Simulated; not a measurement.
```xyz
20
charge 0, multiplicity 1
C     1.5108   -2.0316   -0.8640
C     0.2765   -1.2718   -0.5078
C    -0.9761   -1.8110   -0.6555
C    -2.1406   -1.0945   -0.3197
C    -2.0530    0.1768    0.1699
C    -0.7876    0.7762    0.3405
C    -0.6251    2.0827    0.8402
C     0.6317    2.5984    0.9785
C     1.7295    1.7968    0.6128
N     1.6246    0.5804    0.1454
C     0.3865    0.0520    0.0012
H     2.1698   -2.1334    0.0011
H     2.0886   -1.5028   -1.6253
H     1.2591   -3.0253   -1.2368
H    -1.0723   -2.8200   -1.0429
H    -3.1095   -1.5619   -0.4535
H    -2.9435    0.7381    0.4320
H    -1.5030    2.6618    1.1084
H     0.7949    3.5993    1.3595
H     2.7387    2.1897    0.7160
```

What structure does this define?

The molecule is C10H9N. As SMILES it reads `Cc1cccc2cccnc12`. Independent rings (smallest set): 2 of 6 members, 2 of them aromatic. The point group is Cs. Coordination: 1 C tetrahedral; 9 C trigonal planar; 1 N bent.

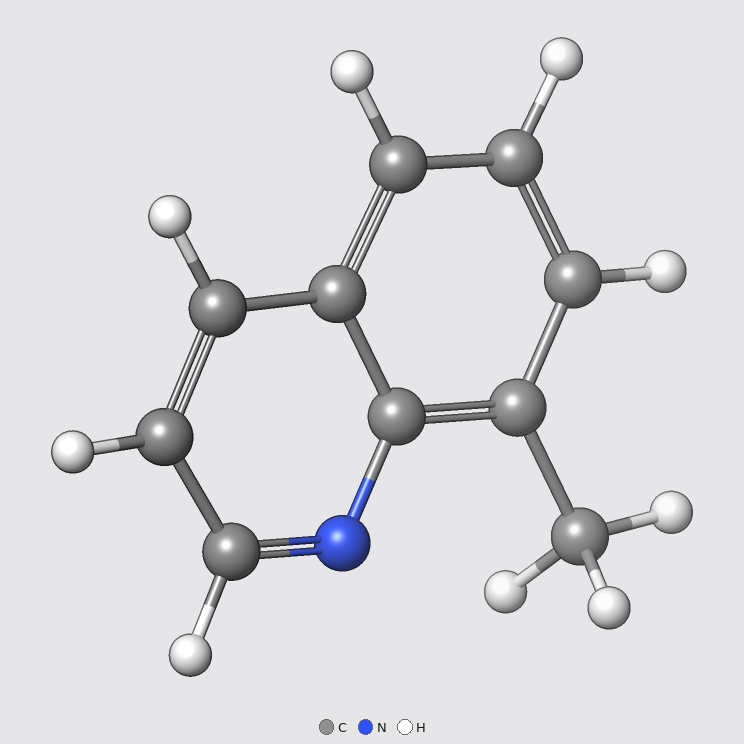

Figure made from data computed with an electronic-structure code.

The r2SCAN0-D4/def2-TZVPP single point behind this (20 atoms in its input) took 5 s (wall time) on one NVIDIA H100 GPU, with 4 threads of AMD EPYC 7R13. The host and GPU were shared, so the time is rough. The program was a development build.
